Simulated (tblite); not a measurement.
## Geometry relaxation of C7H12OSi

System: C7H12OSi.
Method: GFN2-xTB geometry optimisation, gas phase (tblite 0.8.0).

It belongs to a series of runs on one base structure; here: H on Si replaced by CH3.

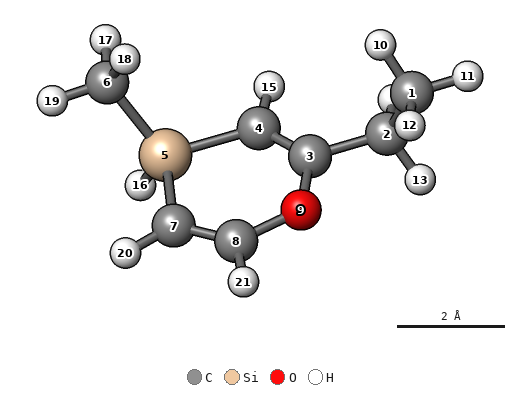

The input geometry (ball-and-stick view, seen at a tilt; atoms are numbered from 1 in the order of the input). Bond lengths as drawn: C–C 1.33 to 1.52 Å, C–H 1.08 to 1.10 Å, C–O 1.38 to 1.39 Å, C–Si 1.84 Å and H–Si 1.48 Å.

## Input file
```
{"job": {"kind": "relax", "xc": "GFN2-xTB", "basis": "xTB"}, "charge": 0, "multiplicity": 1}
C     -3.092000    -0.194400     0.166300
C     -2.125300    -0.713800    -0.880900
C     -0.724000    -0.167300    -0.665500
C      0.284700    -0.933700    -0.262300
Si     1.986800    -0.290800    -0.001600
C      2.553100    -0.444000     1.738900
C      1.748100     1.459800    -0.525100
C      0.549600     1.908700    -0.898900
O     -0.630100     1.188500    -0.976000
H     -2.788200    -0.460400     1.185300
H     -4.097100    -0.621000    -0.002800
H     -3.194500     0.895500     0.116200
H     -2.476200    -0.450800    -1.865500
H     -2.106900    -1.814900    -0.829000
H      0.148000    -1.985300    -0.038200
H      2.930000    -0.967300    -0.915800
H      2.631900    -1.490000     2.045000
H      1.867300     0.047200     2.431800
H      3.545200     0.011800     1.882100
H      2.619400     2.105300    -0.497300
H      0.361100     2.933800    -1.207100
```

The first line tells a small driver script what to run in tblite; the rest is the geometry in Å.

Hardware: 1 CPU thread, shared host.

Command:
```bash
OMP_NUM_THREADS=1 python <driver script> task.json out
```

## The program's output
```
step      E/eV     max force
  0    -730.57790    1.744
  1    -730.65882    0.502
  2    -730.68236    0.487
  3    -730.71283    0.425
  4    -730.74481    0.437
  5    -730.76305    0.295
  6    -730.77054    0.175
  7    -730.77437    0.194
  8    -730.77709    0.133
  9    -730.77942    0.101
 10    -730.78147    0.120
 11    -730.78317    0.103
 12    -730.78466    0.099
 13    -730.78590    0.076
 14    -730.78692    0.078
 15    -730.78781    0.068
 16    -730.78873    0.076
 17    -730.78981    0.082
 18    -730.79091    0.074
 19    -730.79179    0.069
 20    -730.79242    0.054
 21    -730.79299    0.053
 22    -730.79361    0.054
 23    -730.79415    0.048
 24    -730.79452    0.045
 25    -730.79478    0.043
 26    -730.79503    0.034
 27    -730.79531    0.039
 28    -730.79558    0.042
 29    -730.79583    0.037
 30    -730.79610    0.040
 31    -730.79642    0.038
 32    -730.79675    0.049
 33    -730.79705    0.046
 34    -730.79731    0.036
 35    -730.79758    0.041
 36    -730.79785    0.037
 37    -730.79807    0.029
 38    -730.79823    0.029
 39    -730.79836    0.032
 40    -730.79849    0.032
 41    -730.79863    0.037
 42    -730.79877    0.036
 43    -730.79889    0.030
 44    -730.79901    0.033
 45    -730.79913    0.030
 46    -730.79925    0.028
 47    -730.79933    0.022
 48    -730.79940    0.019
 49    -730.79946    0.016
 50    -730.79952    0.018
 51    -730.79957    0.018
 52    -730.79961    0.012
 53    -730.79964    0.012
 54    -730.79967    0.013
 55    -730.79970    0.014
 56    -730.79973    0.011
 57    -730.79975    0.008
```

## Trajectory as extended XYZ (Å, eV, eV/Å), 10 of the 58 frames kept, from step=0 to step=57
```
21
Properties=species:S:1:pos:R:3:forces:R:3 step=0 energy=-730.57790
C    -3.0920   -0.1944    0.1663   -0.8330   0.2100   0.3320
C    -2.1253   -0.7138   -0.8809    0.4270  -0.2340   0.3620
C    -0.7240   -0.1673   -0.6655   -0.2130   0.4580  -0.4010
C     0.2847   -0.9337   -0.2623   -0.0890  -0.3670   0.2070
Si    1.9868   -0.2908   -0.0016    0.2970  -0.2210  -1.2590
C     2.5531   -0.4440    1.7389    0.7810  -0.0820   1.5570
C     1.7481    1.4598   -0.5251   -0.0910   0.5140  -0.0700
C     0.5496    1.9087   -0.8989   -0.4330  -0.5890   0.0310
O    -0.6301    1.1885   -0.9760    0.6070  -0.4080   0.2250
H    -2.7882   -0.4604    1.1853    0.0580   0.0200  -0.3070
H    -4.0971   -0.6210   -0.0028    0.4280   0.1470   0.0680
H    -3.1945    0.8955    0.1162    0.1420  -0.2360  -0.0230
H    -2.4762   -0.4508   -1.8655   -0.1080   0.2730  -0.3950
H    -2.1069   -1.8149   -0.8290    0.2050   0.3530   0.0270
H     0.1480   -1.9853   -0.0382   -0.4580   0.1940  -0.1710
H     2.9300   -0.9673   -0.9158    0.0860  -0.0470   0.0210
H     2.6319   -1.4900    2.0450    0.0160   0.1980  -0.0150
H     1.8673    0.0472    2.4318    0.1130  -0.0640  -0.0310
H     3.5452    0.0118    1.8821   -0.3860  -0.2010  -0.0100
H     2.6194    2.1053   -0.4973   -0.4540   0.2270  -0.1670
H     0.3611    2.9338   -1.2071   -0.0940  -0.1440   0.0210
21
Properties=species:S:1:pos:R:3:forces:R:3 step=6 energy=-730.77054
C    -3.1078   -0.1812    0.1694    0.0490   0.0260   0.0020
C    -2.1191   -0.6896   -0.8786    0.0880  -0.0720  -0.0030
C    -0.7136   -0.1736   -0.6783    0.0180   0.0960   0.0730
C     0.2880   -0.9468   -0.2506   -0.0280  -0.0150  -0.0890
Si    2.0317   -0.3136   -0.0384   -0.0360  -0.0850   0.0540
C     2.5776   -0.4509    1.7788    0.0730  -0.0220   0.0170
C     1.7412    1.4645   -0.5263    0.0600  -0.0730  -0.0300
C     0.5294    1.8668   -0.8960   -0.1140   0.0360  -0.0430
O    -0.6198    1.1537   -0.9763   -0.0230   0.0550  -0.0580
H    -2.7769   -0.4611    1.1671    0.0120   0.0230   0.0060
H    -4.0920   -0.6183   -0.0007    0.0810   0.0760  -0.0120
H    -3.1833    0.9010    0.1155   -0.0380   0.0250   0.0310
H    -2.4742   -0.4117   -1.8732    0.0440   0.0620   0.0030
H    -2.0656   -1.7742   -0.8199   -0.0900  -0.1320  -0.0720
H     0.0452   -1.9811   -0.0628    0.0270  -0.0260   0.0330
H     2.9833   -0.9997   -0.9431   -0.0270   0.0450   0.1000
H     2.6480   -1.4946    2.0766    0.0280   0.0800   0.0360
H     1.8796    0.0451    2.4539    0.0850  -0.0660  -0.0980
H     3.5556    0.0043    1.9166   -0.0410  -0.0560   0.0580
H     2.5418    2.1894   -0.5352   -0.1180   0.0180  -0.0170
H     0.3218    2.8886   -1.1988   -0.0520   0.0050   0.0090
21
Properties=species:S:1:pos:R:3:forces:R:3 step=13 energy=-730.78590
C    -3.0936   -0.1731    0.1710   -0.0130   0.0030  -0.0060
C    -2.1146   -0.6941   -0.8795    0.0120   0.0020  -0.0430
C    -0.7138   -0.1773   -0.6780    0.0220   0.0060   0.0100
C     0.2895   -0.9525   -0.2611    0.0190  -0.0040   0.0330
Si    2.0295   -0.3178   -0.0316    0.0340  -0.0110   0.0630
C     2.5959   -0.4601    1.7822   -0.0030   0.0100   0.0150
C     1.7227    1.4549   -0.5406   -0.0180   0.0080   0.0240
C     0.5097    1.8627   -0.9049   -0.0250  -0.0140   0.0070
O    -0.6346    1.1476   -0.9872   -0.0390   0.0030  -0.0290
H    -2.7659   -0.4524    1.1695    0.0110  -0.0010   0.0020
H    -4.0771   -0.6010   -0.0057   -0.0340  -0.0020   0.0300
H    -3.1775    0.9090    0.1210    0.0590   0.0210  -0.0080
H    -2.4541   -0.3887   -1.8701   -0.0510   0.0320  -0.0460
H    -2.0862   -1.7836   -0.8452   -0.0320   0.0010  -0.0080
H     0.0391   -1.9822   -0.0594    0.0380  -0.0370   0.0110
H     2.9924   -0.9979   -0.9184    0.0230  -0.0010   0.0060
H     2.6648   -1.4985    2.0971    0.0060   0.0470  -0.0350
H     1.8901    0.0382    2.4435    0.0420  -0.0190   0.0140
H     3.5708   -0.0042    1.9363   -0.0400  -0.0270  -0.0260
H     2.5015    2.2000   -0.5440    0.0340  -0.0020   0.0000
H     0.3025    2.8881   -1.1954   -0.0460  -0.0120  -0.0140
21
Properties=species:S:1:pos:R:3:forces:R:3 step=19 energy=-730.79179
C    -3.0857   -0.1670    0.1674    0.0220   0.0040   0.0030
C    -2.1202   -0.6945   -0.8952   -0.0210  -0.0160   0.0100
C    -0.7145   -0.1898   -0.6819   -0.0360  -0.0490  -0.0330
C     0.2913   -0.9557   -0.2507   -0.0110  -0.0190  -0.0190
Si    2.0307   -0.3141   -0.0210   -0.0510   0.0250   0.0210
C     2.6034   -0.4601    1.7887   -0.0060   0.0040  -0.0160
C     1.7045    1.4554   -0.5350    0.0330   0.0040  -0.0040
C     0.4915    1.8578   -0.9072    0.0210  -0.0140  -0.0010
O    -0.6448    1.1341   -0.9976   -0.0100  -0.0200   0.0200
H    -2.7529   -0.4484    1.1636    0.0410  -0.0270   0.0050
H    -4.0777   -0.5836    0.0077   -0.0060   0.0430  -0.0120
H    -3.1447    0.9167    0.1191   -0.0110   0.0160  -0.0080
H    -2.4624   -0.3646   -1.8803    0.0130  -0.0280   0.0390
H    -2.1141   -1.7847   -0.8708    0.0110   0.0110  -0.0340
H     0.0589   -1.9913   -0.0522   -0.0260   0.0100   0.0060
H     3.0063   -0.9936   -0.8958   -0.0030   0.0140  -0.0070
H     2.6770   -1.4988    2.0948   -0.0120  -0.0240  -0.0070
H     1.9059    0.0337    2.4593    0.0100   0.0050   0.0360
H     3.5799   -0.0108    1.9350    0.0220   0.0300  -0.0080
H     2.4873    2.1965   -0.5470    0.0030   0.0350   0.0190
H     0.2712    2.8797   -1.2015    0.0180  -0.0060  -0.0090
21
Properties=species:S:1:pos:R:3:forces:R:3 step=25 energy=-730.79478
C    -3.0777   -0.1621    0.1683    0.0150  -0.0100  -0.0160
C    -2.1268   -0.6993   -0.9026    0.0050   0.0010  -0.0120
C    -0.7185   -0.2032   -0.6898    0.0010   0.0010   0.0080
C     0.2878   -0.9642   -0.2515   -0.0010  -0.0050   0.0030
Si    2.0219   -0.3088   -0.0114   -0.0120   0.0070  -0.0120
C     2.6067   -0.4579    1.7934   -0.0070   0.0020  -0.0030
C     1.7017    1.4593   -0.5322   -0.0100  -0.0070   0.0130
C     0.4861    1.8502   -0.9087    0.0080   0.0130  -0.0070
O    -0.6481    1.1223   -0.9997    0.0230  -0.0040  -0.0190
H    -2.7339   -0.4536    1.1586   -0.0160   0.0090  -0.0070
H    -4.0788   -0.5586    0.0141    0.0100  -0.0020   0.0100
H    -3.1256    0.9232    0.1180    0.0310  -0.0150   0.0260
H    -2.4693   -0.3587   -1.8823   -0.0010  -0.0090  -0.0100
H    -2.1275   -1.7894   -0.8933   -0.0060   0.0040   0.0190
H     0.0587   -1.9990   -0.0457   -0.0220   0.0030  -0.0100
H     3.0067   -0.9820   -0.8834   -0.0190   0.0120  -0.0050
H     2.6803   -1.5000    2.0882    0.0150  -0.0080   0.0110
H     1.9218    0.0310    2.4802   -0.0110   0.0090   0.0120
H     3.5853   -0.0082    1.9286    0.0130  -0.0030  -0.0050
H     2.4798    2.2072   -0.5409   -0.0310  -0.0100   0.0130
H     0.2606    2.8689   -1.2085    0.0130   0.0130  -0.0100
21
Properties=species:S:1:pos:R:3:forces:R:3 step=32 energy=-730.79675
C    -3.0655   -0.1599    0.1676   -0.0100   0.0050   0.0210
C    -2.1286   -0.7029   -0.9112    0.0020   0.0050   0.0010
C    -0.7202   -0.2095   -0.7014    0.0190   0.0300   0.0100
C     0.2795   -0.9710   -0.2500    0.0130   0.0160  -0.0060
Si    2.0086   -0.3082   -0.0007    0.0410   0.0070  -0.0250
C     2.6086   -0.4569    1.7990    0.0110  -0.0090   0.0060
C     1.6920    1.4610   -0.5200   -0.0160   0.0060   0.0050
C     0.4825    1.8490   -0.9164   -0.0140  -0.0120  -0.0030
O    -0.6470    1.1143   -1.0196   -0.0040   0.0140  -0.0250
H    -2.7238   -0.4616    1.1551    0.0160  -0.0210   0.0030
H    -4.0734   -0.5408    0.0200   -0.0030   0.0200  -0.0130
H    -3.0911    0.9262    0.1303   -0.0080   0.0010  -0.0050
H    -2.4720   -0.3629   -1.8898   -0.0300   0.0060  -0.0180
H    -2.1370   -1.7922   -0.8978    0.0120  -0.0200   0.0060
H     0.0438   -2.0045   -0.0466    0.0000   0.0030   0.0110
H     2.9947   -0.9671   -0.8834   -0.0180   0.0000   0.0090
H     2.6905   -1.4997    2.0910   -0.0040   0.0020   0.0120
H     1.9328    0.0306    2.4970    0.0100  -0.0060  -0.0150
H     3.5904   -0.0085    1.9198   -0.0140   0.0050   0.0010
H     2.4647    2.2135   -0.5211    0.0080  -0.0180   0.0280
H     0.2617    2.8680   -1.2222   -0.0110  -0.0330  -0.0040
21
Properties=species:S:1:pos:R:3:forces:R:3 step=38 energy=-730.79823
C    -3.0556   -0.1580    0.1702   -0.0120   0.0010  -0.0010
C    -2.1303   -0.7048   -0.9170   -0.0030  -0.0030   0.0040
C    -0.7217   -0.2096   -0.7124    0.0030  -0.0040  -0.0240
C     0.2758   -0.9679   -0.2510   -0.0080  -0.0020  -0.0010
Si    2.0044   -0.3072    0.0042    0.0000  -0.0200   0.0090
C     2.6131   -0.4598    1.8015    0.0020   0.0050   0.0060
C     1.6807    1.4620   -0.5057    0.0060   0.0020  -0.0050
C     0.4778    1.8459   -0.9248    0.0050   0.0040  -0.0070
O    -0.6477    1.1094   -1.0459    0.0000   0.0020  -0.0010
H    -2.7121   -0.4770    1.1521   -0.0110   0.0050  -0.0060
H    -4.0700   -0.5193    0.0201   -0.0090  -0.0050   0.0060
H    -3.0664    0.9286    0.1408    0.0070   0.0000   0.0120
H    -2.4835   -0.3678   -1.8941   -0.0030  -0.0010   0.0090
H    -2.1370   -1.7944   -0.8975    0.0000  -0.0040  -0.0090
H     0.0345   -1.9991   -0.0425    0.0110  -0.0030   0.0250
H     2.9839   -0.9603   -0.8870    0.0140  -0.0130  -0.0030
H     2.6981   -1.5008    2.0993    0.0040   0.0100  -0.0150
H     1.9420    0.0291    2.5027   -0.0090   0.0000  -0.0130
H     3.5932   -0.0058    1.9148    0.0000  -0.0120   0.0030
H     2.4547    2.2121   -0.4907   -0.0020   0.0250   0.0150
H     0.2573    2.8617   -1.2376    0.0040   0.0130  -0.0030
21
Properties=species:S:1:pos:R:3:forces:R:3 step=44 energy=-730.79901
C    -3.0540   -0.1580    0.1715    0.0150  -0.0060  -0.0020
C    -2.1324   -0.7061   -0.9194    0.0000   0.0040   0.0000
C    -0.7216   -0.2107   -0.7225   -0.0100  -0.0150   0.0170
C     0.2739   -0.9669   -0.2520    0.0050   0.0030   0.0090
Si    2.0044   -0.3085    0.0036   -0.0120   0.0130   0.0050
C     2.6152   -0.4598    1.8009   -0.0050  -0.0010  -0.0180
C     1.6783    1.4635   -0.5006    0.0020   0.0030   0.0030
C     0.4785    1.8453   -0.9315    0.0010  -0.0050   0.0000
O    -0.6450    1.1068   -1.0633    0.0100  -0.0260  -0.0170
H    -2.7119   -0.4846    1.1510   -0.0080  -0.0080   0.0090
H    -4.0723   -0.5096    0.0214    0.0120   0.0020  -0.0010
H    -3.0535    0.9292    0.1506   -0.0040  -0.0080  -0.0050
H    -2.4930   -0.3703   -1.8942    0.0120   0.0020   0.0040
H    -2.1366   -1.7964   -0.9006   -0.0110   0.0190   0.0000
H     0.0332   -1.9956   -0.0279   -0.0050   0.0180   0.0010
H     2.9832   -0.9636   -0.8880    0.0060  -0.0030   0.0000
H     2.7027   -1.5004    2.0982   -0.0120  -0.0030  -0.0070
H     1.9415    0.0289    2.4996    0.0060  -0.0050  -0.0030
H     3.5958   -0.0074    1.9151   -0.0050   0.0090   0.0000
H     2.4463    2.2199   -0.4673   -0.0010   0.0030  -0.0020
H     0.2583    2.8613   -1.2450    0.0070   0.0040   0.0080
21
Properties=species:S:1:pos:R:3:forces:R:3 step=51 energy=-730.79957
C    -3.0492   -0.1587    0.1739    0.0020   0.0020   0.0010
C    -2.1330   -0.7065   -0.9211    0.0000  -0.0010  -0.0040
C    -0.7206   -0.2148   -0.7287   -0.0030   0.0010   0.0060
C     0.2730   -0.9660   -0.2471    0.0000  -0.0050   0.0010
Si    2.0034   -0.3065    0.0036   -0.0030   0.0120  -0.0130
C     2.6161   -0.4600    1.7981   -0.0060   0.0010  -0.0040
C     1.6756    1.4664   -0.4951    0.0020  -0.0020  -0.0050
C     0.4786    1.8421   -0.9388    0.0030   0.0030   0.0010
O    -0.6392    1.0978   -1.0865    0.0030   0.0030   0.0000
H    -2.7122   -0.4941    1.1521    0.0060  -0.0050   0.0050
H    -4.0702   -0.5003    0.0217   -0.0020  -0.0070  -0.0070
H    -3.0408    0.9281    0.1585   -0.0010   0.0100   0.0050
H    -2.4949   -0.3668   -1.8938    0.0040   0.0080  -0.0030
H    -2.1441   -1.7961   -0.9052    0.0080  -0.0030   0.0000
H     0.0292   -1.9907   -0.0113   -0.0030  -0.0020   0.0130
H     2.9828   -0.9641   -0.8861   -0.0020   0.0050  -0.0060
H     2.7021   -1.5016    2.0915    0.0040  -0.0060   0.0040
H     1.9433    0.0267    2.4983   -0.0080   0.0010   0.0100
H     3.5957   -0.0061    1.9126    0.0050  -0.0030   0.0020
H     2.4376    2.2286   -0.4489   -0.0030  -0.0090   0.0000
H     0.2579    2.8593   -1.2482   -0.0050  -0.0030  -0.0040
21
Properties=species:S:1:pos:R:3:forces:R:3 step=57 energy=-730.79975
C    -3.0480   -0.1590    0.1748   -0.0010  -0.0030   0.0000
C    -2.1321   -0.7055   -0.9212    0.0030   0.0030   0.0000
C    -0.7197   -0.2155   -0.7287    0.0050   0.0050  -0.0030
C     0.2727   -0.9664   -0.2442   -0.0020   0.0030   0.0070
Si    2.0029   -0.3056    0.0019    0.0040  -0.0020   0.0010
C     2.6142   -0.4602    1.7971    0.0040  -0.0040   0.0020
C     1.6756    1.4671   -0.4963   -0.0010   0.0000   0.0020
C     0.4790    1.8421   -0.9417    0.0010  -0.0010  -0.0020
O    -0.6366    1.0953   -1.0928   -0.0020   0.0060   0.0020
H    -2.7113   -0.4978    1.1522   -0.0020  -0.0010  -0.0020
H    -4.0685   -0.5008    0.0191   -0.0010   0.0010   0.0060
H    -3.0395    0.9283    0.1632    0.0000  -0.0060  -0.0010
H    -2.4925   -0.3623   -1.8933   -0.0020  -0.0040  -0.0010
H    -2.1430   -1.7953   -0.9063   -0.0020   0.0030  -0.0070
H     0.0266   -1.9886    0.0003    0.0000  -0.0020   0.0050
H     2.9817   -0.9622   -0.8895   -0.0040   0.0050  -0.0010
H     2.7015   -1.5023    2.0892   -0.0030  -0.0030   0.0020
H     1.9412    0.0250    2.4988    0.0020  -0.0030  -0.0040
H     3.5943   -0.0074    1.9120   -0.0010   0.0030   0.0030
H     2.4369    2.2292   -0.4445   -0.0010   0.0020  -0.0060
H     0.2557    2.8589   -1.2505    0.0030  -0.0030  -0.0030
```

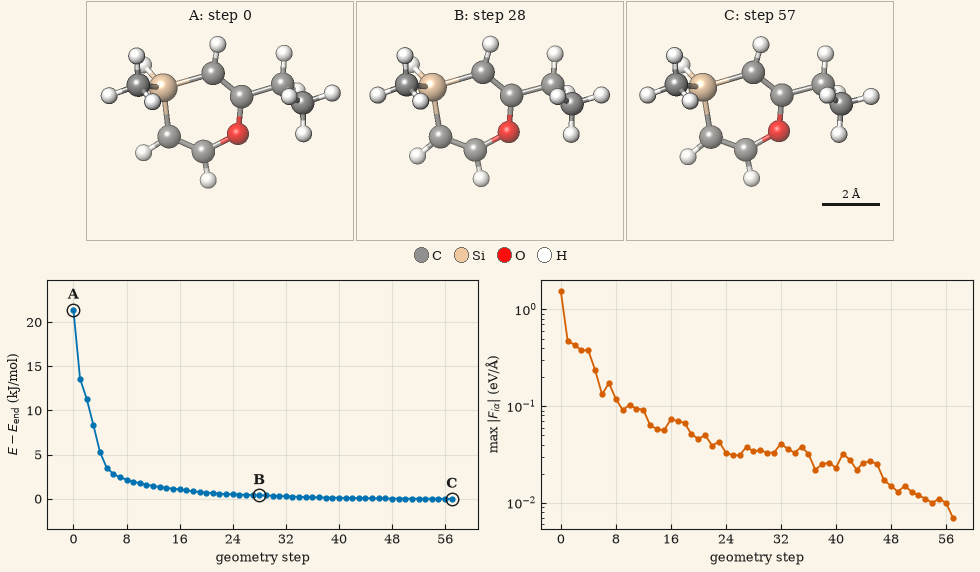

Frames of the relaxation (ball-and-stick view, seen at a tilt) above the curves, on which the letters mark them (steps are counted from 0).

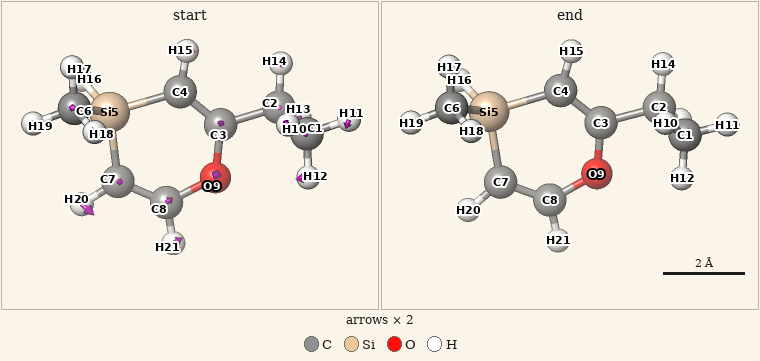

Before (left) and after (right) the relaxation, at one scale (ball-and-stick view, seen at a tilt). The pink arrows give the displacements, magnified 2 times. The atom that moves furthest after the best rigid fit is H20 (0.23 Å). By element the largest moves are H 0.23 Å, O 0.15 Å, C 0.11 Å, Si 0.02 Å. Among the contacts that change: Si5–C6 1.837 → 1.903 Å, C8–O9 1.384 → 1.351 Å, C3–O9 1.394 → 1.363 Å, C4–Si5 1.838 → 1.868 Å. Among the angles that change: Si5–C4–H15 115.3° → 121.1°, C3–C4–H15 121.8° → 116.4°, Si5–C7–H20 117.0° → 122.2°. The energy falls by 21.4 kJ/mol in 57 geometry steps. Largest force component: 1.6 eV/Å at the start, 0.007 eV/Å at the end. (Atoms are counted from 1 in the order of the input.)

## Key numbers

- outcome: converged
- total energy: −730.7998 eV
- wall time: 0.63 s
- peak memory: 0.18 GiB

Hardware used: one thread of Intel Xeon at 2.7 GHz. The machine was shared with other jobs.
